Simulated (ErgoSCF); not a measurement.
# C2H4 (SMILES [CH2][CH2]) at 4 levels

We compute a comparison of 4 runs (UHF/STO-3G, UHF/def2-SVP, UPBE/3-21G, UPBE0/def2-SVP) of C2H4. 

The calculation is run with ErgoSCF 3.8.

### Step 1. The molecule

The species is C2H4 (6 atoms), meant as a triplet with charge 0. SMILES: `[CH2][CH2]`. The coordinates come from a GFN2-xTB relaxation. This is one conformer, not always the lowest.

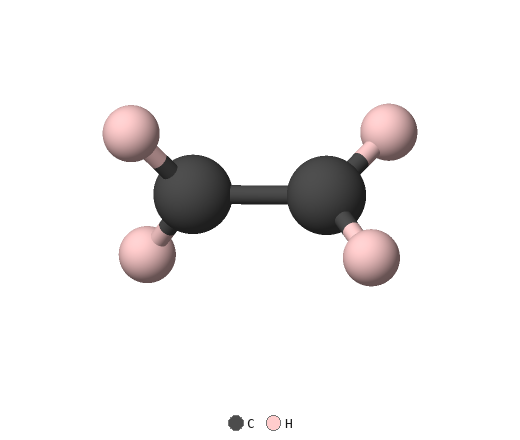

Viewed from a chosen angle; carbon dark grey, hydrogen pink.

### Step 2. The energy at UHF/STO-3G (run 1)

input.ego

```
set_nthreads(1)
molecule_inline Angstrom
C       -0.163600      -0.682450      -0.099890
C        0.165950       0.682780       0.091800
H       -1.183560      -1.010810      -0.236620
H        0.588590      -1.457930      -0.094630
H        0.393070       1.338980      -0.735770
H        0.199560       1.129430       1.075110
EOF
tmpdir = "."
basis = "STO-3G"
spin_polarization = 2
charge = 0
scf.use_diagonalization = 1
scf.output_mulliken_pop = 1
scf.max_number_of_iterations = 120
run "HF"
```

The basis set STO-3G is read from a file made from the Basis Set Exchange's data (not shown).

Command:

```bash
$ ergo < input.ego
```

The program printed:

```text
[...]
INSC SCF_general constructor, number of basis functions: 14
[...]
INSC Energy   1 =        -58.31346830622
[...]
INDE E_LUMO =          0.31152658786
[...]
INSC Energy  11 =        -77.01243651366  ( diff     -0.000000000000909 )
[...]
RESC CONVERGED after  11 iterations.
RESC FINAL ENERGY:        -77.01243651366
RESC FINAL <S2> =          2.01117282754
[...]
INSC SCF: dipole_moment_x [atomic units] =      -0.00117717
INSC SCF: dipole_moment_y [atomic units] =      -0.00020037
INSC SCF: dipole_moment_z [atomic units] =       0.00344866
[...]
```

It took 0.72 s on 1 thread of Arm Neoverse V2, shared host; peak memory 0.26 GiB.

### Step 3. A single-point energy at UHF/def2-SVP (run 2)

job.ego

```
set_nthreads(1)
molecule_inline
C  -0.30915919 -1.28964359 -0.18876474
C  0.31360005 1.29026720 0.17347686
H  -2.23660425 -1.91015406 -0.44714700
H  1.11227390 -2.75508841 -0.17882478
H  0.74279465 2.53030549 -1.39040379
H  0.37711375 2.13431338 2.03166345
EOF
scf.use_diagonalization = 1
scf.max_number_of_iterations = 120
basis = "def2-SVP"
spin_polarization = 2
tmpdir = "."
scf.output_mulliken_pop = 1
run "HF"
```

The basis set def2-SVP is read from a file made from the Basis Set Exchange's data (not shown).

Command:

```bash
$ ergo job.ego
```

The program printed:

```text
[...]
INSC SCF_general constructor, number of basis functions: 48
[...]
INSC Energy   1 =        -21.80227252237
[...]
INDE E_LUMO =          0.13998528953
[...]
INSC Energy  13 =        -77.90836862008  ( diff     -0.000000000004178 )
[...]
RESC CONVERGED after  13 iterations.
RESC FINAL ENERGY:        -77.90836862008
RESC FINAL <S2> =          2.01143566252
[...]
INSC SCF: dipole_moment_x [atomic units] =      -0.00209268
INSC SCF: dipole_moment_y [atomic units] =      -0.00034912
INSC SCF: dipole_moment_z [atomic units] =       0.00630315
[...]
```

Run time: 4.8 s. Hardware: 1 thread of Arm Neoverse V2, shared host; peak memory 0.26 GiB.

Run 3 isn't shown in full; the table further down has it.

### Step 4. The energy at UPBE0/def2-SVP (run 4)

ergo.in

```
# single point, C2H4
set_nthreads(1)
spin_polarization = 2
basis = "def2-SVP"
scf.output_mulliken_pop = 1
XC.radint = 1e-11
tmpdir = "."
scf.max_number_of_iterations = 120
scf.use_diagonalization = 1
XC.sparse_mode = 0
XC.angint = 41
molecule_inline Angstrom
C       -0.163600      -0.682450      -0.099890
C        0.165950       0.682780       0.091800
H       -1.183560      -1.010810      -0.236620
H        0.588590      -1.457930      -0.094630
H        0.393070       1.338980      -0.735770
H        0.199560       1.129430       1.075110
EOF
run "PBE0"
```

The basis set def2-SVP is read from a file made from the Basis Set Exchange's data (not shown).

Command:

```bash
$ ergo ergo.in
```

The program printed:

```text
[...]
INDF Weighted mixed functional:
[...]
INSC Energy   1 =        -24.93146618454
[...]
INDE E_LUMO =         -0.04045327863
[...]
INSC Energy  13 =        -78.32697749492  ( diff     -0.000000000005684 )
[...]
RESC CONVERGED after  13 iterations.
RESC FINAL ENERGY:        -78.32697749492
RESC FINAL <S2> =          2.00447302120
[...]
INSC SCF: dipole_moment_x [atomic units] =      -0.00217174
INSC SCF: dipole_moment_y [atomic units] =      -0.00036448
INSC SCF: dipole_moment_z [atomic units] =       0.00673253
[...]
```

Run time: 8.1 s. Hardware: 1 thread of Arm Neoverse V2, shared host; peak memory 0.26 GiB.

### Step 5. The series

```
run           level  integration grid  radint  energy (Eh)  dipole moment (D)   ⟨S²⟩  wall time
  1      UHF/STO-3G                 –       –   -77.012437               0.01  2.011     0.72 s
  2    UHF/def2-SVP                 –       –   -77.908369               0.02  2.011      4.8 s
  3      UPBE/3-21G             Turbo   1e-11   -77.932030               0.02  2.002      1.9 s
  4  UPBE0/def2-SVP             Turbo   1e-11   -78.326977               0.02  2.004      8.1 s
```

### Step 6. Outcome

| quantity | value |
| --- | --- |
| run 4: total energy | -78.32698 Eh |
| run 4: dipole moment | 0.02 D |
| run 4: ⟨S²⟩ | 2.004 |

In words: Totals of different functionals can't be ranked against each other. In run 1 the basis is minimal, so the values are rough. All runs together took 16 s, the longest 8.1 s.
